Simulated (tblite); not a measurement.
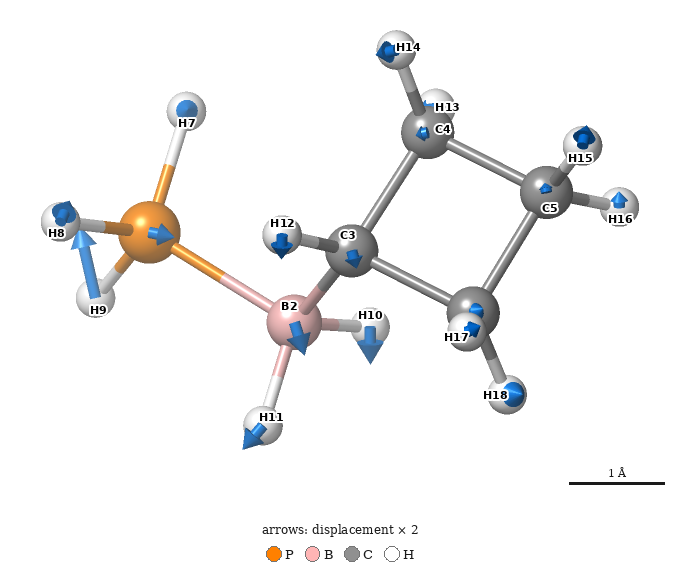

This is a relaxation of C$_{4}$H$_{12}$BP. The starting structure is drawn; blue arrows show the displacements, magnified 2 times. The two geometries are superimposed by the best rigid fit.

The picture is a ball-and-stick view, seen at a tilt.

Method: GFN2-xTB geometry optimisation, gas phase in tblite 0.8.0. 

Q: Atoms of which element are displaced furthest, and by how much?

A: Hydrogen: up to 0.40 Å, against 0.19 Å for boron.

Q: What did the optimiser do to the structure, and how much energy did it gain?

A: Over 64 geometry steps the energy falls by 56.8 kJ/mol. The atom that moves furthest after the best rigid fit is an H atom (0.40 Å). Largest moves by element: H 0.40 Å, B 0.19 Å, P 0.14 Å, C 0.10 Å. Some distances before and after: H–P 1.415 → 1.384 Å, C–H 1.117 → 1.089 Å, C–C 1.522 → 1.546 Å, C–C 1.512 → 1.535 Å. Among the angles between lasting bonds that change: B–P–H 109.4° → 124.5°, H–P–H 109.6° → 96.7°, B–P–H 109.1° → 118.3°. The run took 0.62 s on 1 thread of Arm Neoverse N1, on a shared host.
